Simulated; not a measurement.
# NbIn2 in the AlB2 type: electron–phonon coupling and resistivity, part 2 of 4

How good a conductor is NbIn2 in the AlB2 type when only phonons scatter, and how much computing does the answer need?

DFT PBEsol, scalar-relativistic, plane waves, PAW; PAW set soft_1.

So far. Step 2 (Relaxation): The largest force is now zero by symmetry and the largest stress component 0.029 GPa. Step 3 (Relaxing cell and atoms): The largest force is now zero by symmetry and the largest stress component 0.010 GPa. The relaxed cell has a = 4.890, c = 2.899 Å (conventional setting).

The structure was built from a prototype and need not be the compound's stable phase.

### 4. Tight relaxation

No force is left; the cell is relaxed once more with another smearing and tight thresholds.

Contents of input.yaml:

```yaml
crystal:
  lattice:
    - [4.8898148324, 0.0, 0.0]
    - [-2.4449074162, 4.2347038647, 0.0]
    - [0.0, 0.0, 2.8985970033]
  atoms:
    - { symbol: Nb, position: [0.0, 0.0, 0.0] }
    - { symbol: In, position: [0.3333333333, 0.6666666667, 0.5] }
    - { symbol: In, position: [0.6666666667, 0.3333333333, 0.5] }
kpoints:
  mp_grid: { grid: [6, 6, 10] }
hamiltonian:
  xc: pbesol
  pseudopotentials: { kind: paw, paw: { folder: soft_1 }, xc_functional: pbe }
scf:
  occupations: { method: methfessel_paxton, width: 0.2 }
output:
  forces: true
  stress: true
  eigenvalues: true
relax:
  adjacent_minimum: "off"
  f_tol: 0.001
  max_steps: 60
  cell: { stress_tol: 0.01 }
```

Command:

```console
dft run input.yaml --threads 4 --pin off --max-ram 12288MiB --backend cpu --events-out ev --progress --plain --runs-dir out
```

Numbers of over 12 decimals in the logs are rounded to 6 here.

What it wrote:

```text
[the first part of the log is left out]
  E_paw        = -11302.898451  (= ΣΔE_a)
  E_vpaw       = -674.168564  (= ΣTr[D̂ρ^β])
  E_aug_tail   = 0.000315  (compensation charges beyond the density's cutoff)
  E_ewald      = -3878.165899
  E_core_change = 0.660517  (= ΣΔE_core)
  E_smearing   = -0.002242  (= −TS)
  E_closure    = -0.000000  (closes the sum)
  Σ components = -15545.849347   (vs F -15545.849347, Δ=0.00e0)
[...]
--- Stress (GPa, compression-positive) ---
       -0.001754       0.000000      -0.000000
       -0.000000      -0.001754       0.000000
       -0.000000       0.000000      -0.006409
  P = ⅓ Tr σ = -0.0033 GPa (-0.033 kbar)
--- Band table (eV; the first three rows and the last of 42) ---
[...]
--- Relaxed structure (3 steps of the walk, 3 accepted, 1 SCFs on fresh bases) ---
[...]
cell:  # Å, volume = 60.0010 Å³
    - [4.888464, 0.0, 0.0]
    - [-2.444232, 4.233534, 0.0]
    - [0.0, 0.0, 2.899234]
  atoms:
    - { symbol: Nb, position: [0, 0, 0.0] }
    - { symbol: In, position: [0.333333, 0.666667, 0.5] }
    - { symbol: In, position: [0.666667, 0.333333, 0.5] }
```

The job ended after 3 s (4 threads of Arm Neoverse V2, shared host; peak memory 0.41 GiB; 11 s of CPU time).

Little changed from the start: no atom moved by 0.005 Å and no cell edge by 0.1 %.

This step gave:

```yaml
pressure: -0.003306 GPa
volume_per_atom: 20.00 Å³/atom
```

The largest force is now zero by symmetry and the largest stress component 0.0064 GPa, small enough for phonons.

### 5. Lattice stability: q 2×2×2, k 4×4×6

Couplings are defined for a stable lattice alone, so phonons come first.

Contents of input.yaml:

```yaml
crystal:
  lattice:
    - [4.8884644561, 0.0, 0.0]
    - [-2.444232228, 4.2335344045, 0.0]
    - [0.0, 0.0, 2.8992335142]
  atoms:
    - { symbol: Nb, position: [0.0, 0.0, 0.0] }
    - { symbol: In, position: [0.3333333333, 0.6666666667, 0.5] }
    - { symbol: In, position: [0.6666666667, 0.3333333333, 0.5] }
kpoints:
  mp_grid: { grid: [4, 4, 6] }
hamiltonian:
  xc: pbesol
  pseudopotentials: { kind: paw, paw: { folder: soft_1 }, xc_functional: pbe }
scf:
  occupations: { method: methfessel_paxton, width: 0.2 }
output:
  eigenvalues: true
phonons:
  method: dfpt
  qmesh: [2, 2, 2]
  temperatures: { t_max: 1000, t_step: 50 }
  qpath:
    path:
      - [[0.0, 0.0, 0.0], [0.5, 0.0, 0.0], [0.33333333, 0.33333333, 0.0], [0.0, 0.0, 0.0], [0.0, 0.0, 0.5], [0.5, 0.0, 0.5], [0.33333333, 0.33333333, 0.5], [0.0, 0.0, 0.5]]
      - [[0.5, 0.0, 0.5], [0.5, 0.0, 0.0]]
      - [[0.33333333, 0.33333333, 0.5], [0.33333333, 0.33333333, 0.0]]
    npoints: 10
```

What it wrote:

```text
[...]
Crystal: 3 atoms, lattice volume = 60.001 Å³
Basis set: ecut = 420 eV, 1143 PW (Γ), exchange–correlation on 72×72×40 points (8 copies of the dense FFT grid, shifted against one another)
Bands: 24, of which v1, the nominal top of the filled ones, is band 20 counted from 1 (19 counted from 0)
Symmetry: 24 space group operations
k-points: 16 of 96
[...]
SCF iter   1: F=—  HF=-15546.526867 eV  |F-HF|=—  |Δ(HF+E_count)|=         —  Δρ=4.88e-2  dr2=1.71e0  ethr=3.10e-3  ⟨swp⟩=5.2  Hψ=1702  notcnv=0
[...]
SCF iter   9: F=-15545.889518 eV  HF=-15545.889518 eV  |F-HF|=3.64e-12  |Δ(HF+E_count)|=  1.09e-11  S|Δr|=    0.00e0  Δρ=3.03e-8  dr2=3.28e-13  ethr=1.00e-12  ⟨swp⟩=5.5  Hψ=1625  notcnv=0
SCF 1 converged in 9 iterations: F = -15545.889518 eV  dr2 = 3.28e-13
[...]
phonons: the bands overlap, so this run is a metal and interpolates without the dipole-dipole term. If the crystal is really an insulator or semiconductor, its LO-TO splitting is missing
NSCF: frozen V_eff on 16 k-points
[...]
DFPT response loops at q = (0, 0, 0) (fractional): preconditioner auto → Kerker (q_TF=auto, 2.539 Å⁻¹) (partly filled bands, converged f_vac=0.000); β = 1.00, the filter's whole step (`scf.mixing.beta` (0.50) is not read by the response loops under this deck's `scf.mixing.preconditioner`; to damp them name `kerker` or `kerker_dos`, under which they read `scf.mixing.beta`, and type it under 1.00, their step now; both keys bind the ground state too); Broyden in place of MSR1
[...]
SCF converged after 9 iterations
Stability not checked: this state was not tested for a lower state beside it, because cold or Methfessel-Paxton smearing, or corrected tetrahedra, fill the levels in a way that the test cannot read (fill_not_monotonic; see scf.lower_state_search)
Free energy (F): -15545.889518 eV
[...]
Internal energy: -15545.891558 eV  (E = F + TS)
E sigma→0 (E₀):  -15545.890028 eV
Entropy (-TS):   0.002040 eV (0.680 meV/atom)
Fermi energy:    14.745998 eV
[...]
--- Band table (eV; the first three rows and the last of 16) ---
  k-point 0: bands = [... 16 lower, 11.4970, 12.7587, 12.7951, 16.0803, 16.0803, 17.2570, 17.2570, 19.0828]
  k-point 1: bands = [... 16 lower, 12.0573, 13.1728, 13.6621, 14.8975, 14.8975, 18.4456, 18.4456, 18.8415]
  k-point 2: bands = [... 16 lower, 13.5577, 13.5577, 13.6048, 13.6048, 14.5093, 17.8633, 17.9673, 17.9673]
  k-point 15: bands = [... 16 lower, 11.6680, 12.6918, 13.3206, 15.6336, 15.8882, 16.1495, 17.1364, 17.2497]
--- Phonons (Γ-DFPT): 4 representative perturbations + reference (Σ response iterations 12) ---
  ASR residual: 2.432e-5 → 0.000e0 eV/Å²; symmetrization residual: 9.820e-6 eV/Å²
  ASR residual per site (eV/Å²): 2.43e-5 1.39e-5 1.39e-5
  Γ frequencies (cm⁻¹): 0.00 0.00 0.00 37.65 105.51 120.56 120.56 169.28 169.28
--- Phonons (arbitrary-q DFPT): 4 irreducible q on the 2×2×2 mesh ---
  q = [0.0000, 0.0000, 0.0000] (star 1, of the zone-centre solve; hermiticity 2.83e-6, symmetrization 2.14e-10): -0.00 -0.00 0.00 37.65 105.51 120.56 120.56 169.28 169.28
  q = [0.0000, 0.0000, -0.5000] (star 1, 4 solved perturbations in 88 linear systems a pass and spin channel, the states on 28 of 96 k-point pairs; hermiticity 4.30e-8, symmetrization 4.02e-8): -55.05 71.55 71.55 153.39 161.61 161.61 181.32 181.32 183.39
  q = [0.0000, -0.5000, 0.0000] (star 3, 6 solved perturbations on 28 of 96 k-point pairs; hermiticity 5.63e-6, symmetrization 2.40e-10): 36.14 42.61 54.40 55.73 97.74 106.88 138.17 161.59 185.10
[...]
sum rule: each row above includes the acoustic sum rule's correction from the zone centre's row sums; it moved no ω² by more than (0.27 cm⁻¹)²
  mesh force constants: q→R imaginary residual 1.80e-17; ASR residual 2.432e-5 → 0.000e0 eV/Å²; symmetrization residual 8.882e-15 eV/Å²
  interpolated dispersion: 93 rows × 9 modes
  density of states and harmonic sums: on the 16×16×22 q-mesh, interpolated from the force constants of a 2×2×2 supercell (no non-analytic term)
  largest difference from the sums on the solved wave vectors: F 6.29e-2 eV, S 1.00e-4 and C_V 3.73e-5 eV/K
  zero-point energy: 0.067685 eV/cell   skipped modes (ω ≤ 0): 40, of them read as no rigid motion or as one in doubt: 37 (6.658e-2 modes/cell left out, lowest -55.05 cm⁻¹)   left out of the sums: 7.46e-3 of the cell's modes: C_V's classical limit lies that fraction below 3 k_B per atom; for a crystal, a wire or a layer, F and S can be off by more, and a phonons.interpolated_qmesh denser along its periods is the remedy for the sampling
```

Wall time 20 s (4 threads); peak memory 0.53 GiB.

Numbers from this step:

| Item | Value |
| --- | --- |
| share of imaginary modes in the plain interpolation between solved wavevectors | 0.0073 |
| highest frequency, solved or plainly interpolated | 207.3 cm⁻¹ |

Solved on the 2×2×2 mesh alone; all other wavevectors are interpolated. Phonon branches along the path, in cm⁻¹:

| point | branch 1 | branch 2 | branch 3 | branch 4 | branch 5 | branch 6 | branch 7 | branch 8 | branch 9 |
| --- | --- | --- | --- | --- | --- | --- | --- | --- | --- |
| Γ | 0 | 0 | 0 | 38 | 106 | 121 | 121 | 169 | 169 |
| M | 36 | 43 | 54 | 56 | 98 | 107 | 138 | 162 | 185 |
| K | 36 | 50 | 50 | 86 | 86 | 108 | 149 | 149 | 183 |
| Γ | 0 | 0 | 0 | 38 | 106 | 121 | 121 | 169 | 169 |
| A | -55 | 72 | 72 | 153 | 162 | 162 | 181 | 181 | 183 |
| L | 46 | 104 | 115 | 149 | 162 | 165 | 173 | 176 | 207 |
| H | 40 | 128 | 129 | 129 | 152 | 152 | 184 | 197 | 197 |
| A | -55 | 72 | 72 | 153 | 162 | 162 | 181 | 181 | 183 |
| jump to L | 46 | 104 | 115 | 149 | 162 | 165 | 173 | 176 | 207 |
| M | 36 | 43 | 54 | 56 | 98 | 107 | 138 | 162 | 185 |
| jump to H | 40 | 128 | 129 | 129 | 152 | 152 | 184 | 197 | 197 |
| K | 36 | 50 | 50 | 86 | 86 | 108 | 149 | 149 | 183 |

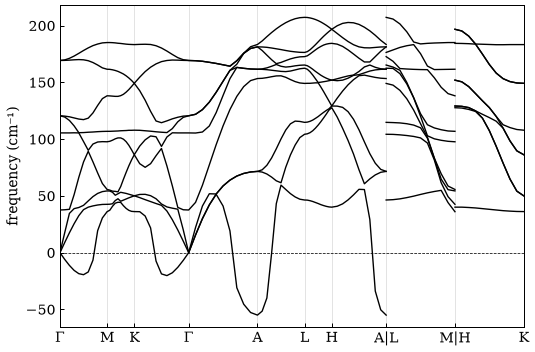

Phonon branches along the path.

Lowest modes at the softest wavevector of the mesh. The modes at q = (0.000, 0.000, 0.500) (shares of kinetic energy by element, %) (negative means imaginary):

| mode | frequency (cm⁻¹) | Nb % | In % |
| --- | --- | --- | --- |
| 1 | -55.0 | 100 | 0 |
| 2 | 71.6 | 0 | 100 |
| 3 | 71.6 | 0 | 100 |
| 4 | 153.4 | 0 | 100 |
| 5 | 161.6 | 0 | 100 |
| 6 | 161.6 | 0 | 100 |

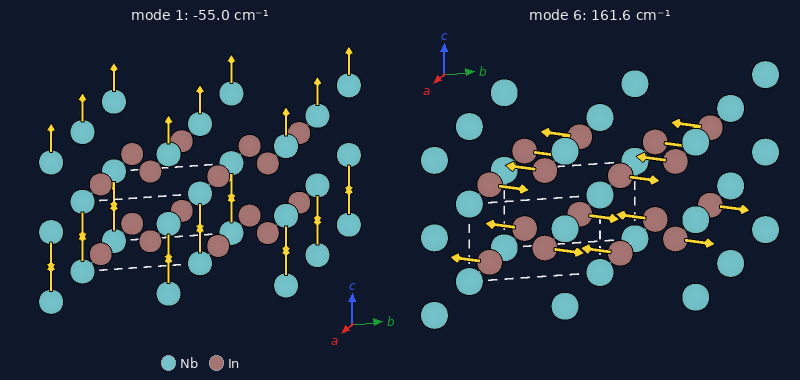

Displacement patterns of modes 1 and 6 at q = (0.000, 0.000, 0.500); arrows are exaggerated. 2×2×2 cells are drawn. Some periodic images of atoms are drawn too.

Among the solved wavevectors the lowest mode, translations apart, is -55 cm⁻¹, imaginary.

### 6. Phonons by linear response: q 3×3×2, k 6×6×8

An imaginary mode on so few k-points may come from the sampling, so the phonons are repeated with another q and k mesh.

Edit input.yaml of step 5 so:

```diff
@@ -10,3 +10,3 @@
 kpoints:
-  mp_grid: { grid: [4, 4, 6] }
+  mp_grid: { grid: [6, 6, 8] }
 hamiltonian:
@@ -20,3 +20,3 @@
   method: dfpt
-  qmesh: [2, 2, 2]
+  qmesh: [3, 3, 2]
   temperatures: { t_max: 1000, t_step: 50 }
```

What it wrote:

```text
[...]
Crystal: 3 atoms, lattice volume = 60.001 Å³
Basis set: ecut = 420 eV, 1143 PW (Γ), exchange–correlation on 72×72×40 points (8 copies of the dense FFT grid, shifted against one another)
Bands: 24, of which v1, the nominal top of the filled ones, is band 20 counted from 1 (19 counted from 0)
Symmetry: 24 space group operations
k-points: 35 of 288
[...]
SCF iter   1: F=—  HF=-15546.472947 eV  |F-HF|=—  |Δ(HF+E_count)|=         —  Δρ=4.84e-2  dr2=1.70e0  ethr=3.10e-3  ⟨swp⟩=5.4  Hψ=3758  notcnv=0
[...]
SCF iter   9: F=-15545.836573 eV  HF=-15545.836573 eV  |F-HF|=0.00e0  |Δ(HF+E_count)|=  2.18e-11  S|Δr|=    0.00e0  Δρ=1.42e-7  dr2=8.08e-12  ethr=1.00e-12  ⟨swp⟩=4.0  Hψ=4013  notcnv=0
SCF 1 converged in 9 iterations: F = -15545.836573 eV  dr2 = 8.08e-12
[...]
SCF converged after 9 iterations
[...]
Free energy (F): -15545.836573 eV
[...]
Internal energy: -15545.838758 eV  (E = F + TS)
E sigma→0 (E₀):  -15545.837119 eV
Entropy (-TS):   0.002185 eV (0.728 meV/atom)
Fermi energy:    14.895846 eV
[...]
--- Band table (eV; the first three rows and the last of 35) ---
  k-point 0: bands = [... 16 lower, 11.5019, 12.7594, 12.7601, 16.0864, 16.0864, 17.2450, 17.2450, 19.0897]
  k-point 1: bands = [... 16 lower, 11.8213, 12.9896, 13.2819, 15.2749, 15.2749, 18.0433, 18.0433, 19.0033]
  k-point 2: bands = [... 16 lower, 12.7197, 13.7141, 14.0954, 14.1771, 14.1771, 17.4830, 18.5868, 18.5868]
  k-point 34: bands = [... 16 lower, 12.2671, 12.2671, 13.7129, 15.4450, 16.2731, 16.2731, 16.4124, 16.4124]
[...]
ASR residual: 1.202e-4 → 0.000e0 eV/Å²; symmetrization residual: 1.842e-5 eV/Å²
  ASR residual per site (eV/Å²): 1.20e-4 3.05e-5 3.05e-5
  Γ frequencies (cm⁻¹): 0.00 0.00 0.00 41.99 106.98 108.85 108.85 174.22 174.22
--- Phonons (arbitrary-q DFPT): 6 irreducible q on the 3×3×2 mesh ---
[...]
interpolated dispersion: 93 rows × 9 modes
[...]
zero-point energy: 0.064900 eV/cell   skipped modes (ω ≤ 0): 3   left out of the sums: 6.73e-5 of the cell's modes: C_V's classical limit lies that fraction below 3 k_B per atom; for a crystal, a wire or a layer, F and S can be off by more, and a phonons.interpolated_qmesh denser along its periods is the remedy for the sampling
```

The job ended after 78 s (4 threads; peak memory 0.77 GiB).

Numbers from this step:

| Quantity | Value |
| --- | --- |
| zero point energy | 0.06490 eV/cell |
| share of imaginary modes in the plain interpolation between solved wavevectors | 0 |
| highest frequency, solved or plainly interpolated | 195.6 cm⁻¹ |
| Debye temperature (second moment) | 232 K |

Solved on the 3×3×2 mesh alone; all other wavevectors are interpolated. Phonon branches along the path, in cm⁻¹:

| point | branch 1 | branch 2 | branch 3 | branch 4 | branch 5 | branch 6 | branch 7 | branch 8 | branch 9 |
| --- | --- | --- | --- | --- | --- | --- | --- | --- | --- |
| Γ | 0 | 0 | 0 | 42 | 107 | 109 | 109 | 174 | 174 |
| M | 44 | 56 | 57 | 69 | 103 | 111 | 132 | 162 | 186 |
| K | 19 | 51 | 51 | 110 | 115 | 115 | 150 | 150 | 179 |
| Γ | 0 | 0 | 0 | 42 | 107 | 109 | 109 | 174 | 174 |
| A | 69 | 69 | 80 | 121 | 121 | 153 | 165 | 165 | 180 |
| L | 44 | 76 | 105 | 122 | 130 | 166 | 168 | 174 | 196 |
| H | 38 | 119 | 119 | 127 | 128 | 128 | 181 | 181 | 188 |
| A | 69 | 69 | 80 | 121 | 121 | 153 | 165 | 165 | 180 |
| jump to L | 44 | 76 | 105 | 122 | 130 | 166 | 168 | 174 | 196 |
| M | 44 | 56 | 57 | 69 | 103 | 111 | 132 | 162 | 186 |
| jump to H | 38 | 119 | 119 | 127 | 128 | 128 | 181 | 181 | 188 |
| K | 19 | 51 | 51 | 110 | 115 | 115 | 150 | 150 | 179 |

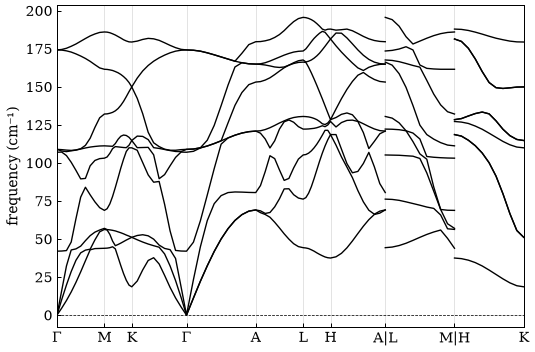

Phonon branches along the path.

Lowest modes at the softest wavevector of the mesh. The modes at q = (0.333, 0.333, 0.000) (shares of kinetic energy by element, %):

| mode | frequency (cm⁻¹) | Nb % | In % |
| --- | --- | --- | --- |
| 1 | 18.6 | 0 | 100 |
| 2 | 51.1 | 0 | 100 |
| 3 | 51.1 | 0 | 100 |
| 4 | 109.9 | 100 | 0 |
| 5 | 114.7 | 69 | 31 |
| 6 | 114.7 | 69 | 31 |

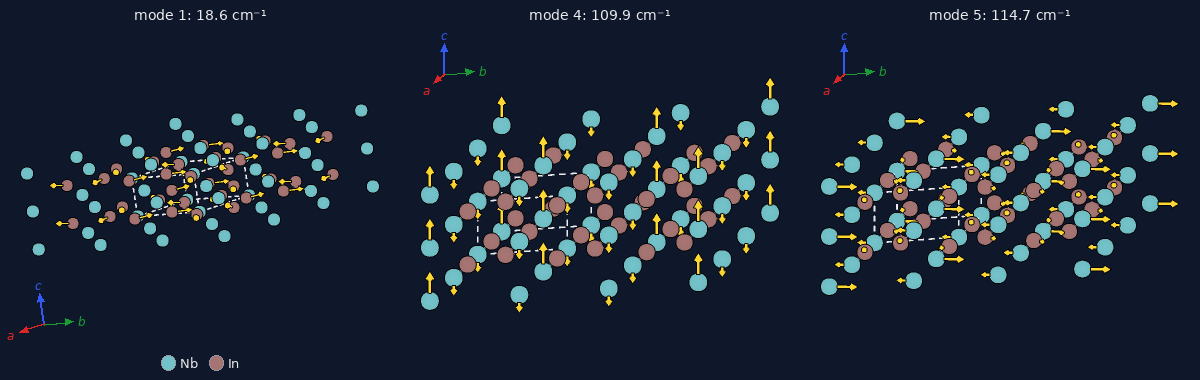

Displacement patterns of modes 1, 4 and 5 at q = (0.333, 0.333, 0.000); arrows are exaggerated. 3×3×2 cells are drawn. Some periodic images of atoms are drawn too.

Among the solved wavevectors the lowest mode, translations apart, is 18.6 cm⁻¹, so these are real on this k mesh.

(Part 2 of 4 ends here.)

[Logs are printed without paths, hosts, clocks, repeated set-up lines and the standing remarks that a program may print on its own settings, such as how far it seeks lower states.]

[Hosts, paths, dates, database ids (printed as entryN), source tags and the programs' standing remarks are cut or masked in the printed files.]
